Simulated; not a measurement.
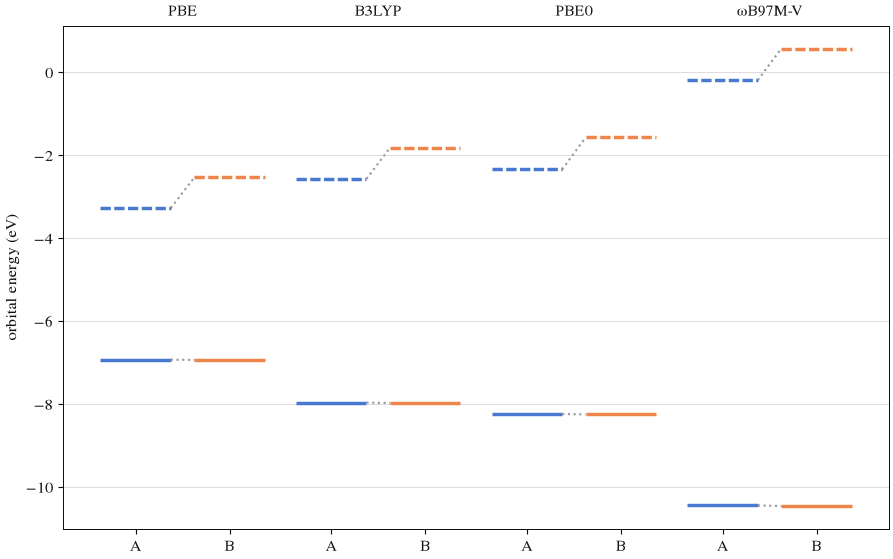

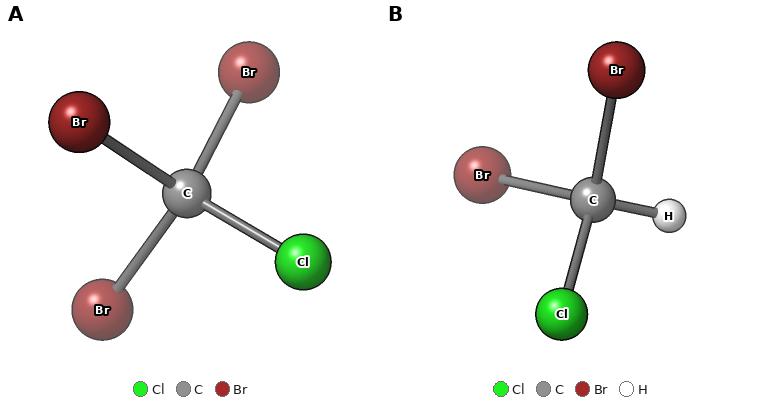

One change: A, CBr₃Cl (SMILES ClC(Br)(Br)Br), becomes B, CHBr₂Cl (SMILES ClC(Br)Br). Br on C is replaced by H. HOMO (solid) and LUMO (dashed) computed in def2-TZVPP at PBE0-D4/def2-TZVP geometries, both minima by their frequencies, gas phase. Empty levels above zero depend strongly on the basis.

**What does the change do to HOMO and LUMO?**

PBE: the HOMO hardly moves, the LUMO rises by 0.74 eV, and the separation goes from 3.66 to 4.40 eV. B3LYP: the HOMO hardly moves, the LUMO rises by 0.75 eV, and the separation goes from 5.39 to 6.15 eV. PBE0: the HOMO hardly moves, the LUMO rises by 0.77 eV, and the separation goes from 5.90 to 6.68 eV. ωB97M-V: the HOMO hardly moves, the LUMO rises by 0.76 eV, and the separation goes from 10.26 to 11.03 eV.

**Do the functionals agree on the effect?**

They agree on the direction for both levels; the HOMO shift lies between −0.01 and −0.01 eV and the LUMO shift between 0.74 and 0.77 eV, while the separations themselves differ by up to 6.6 eV between functionals.
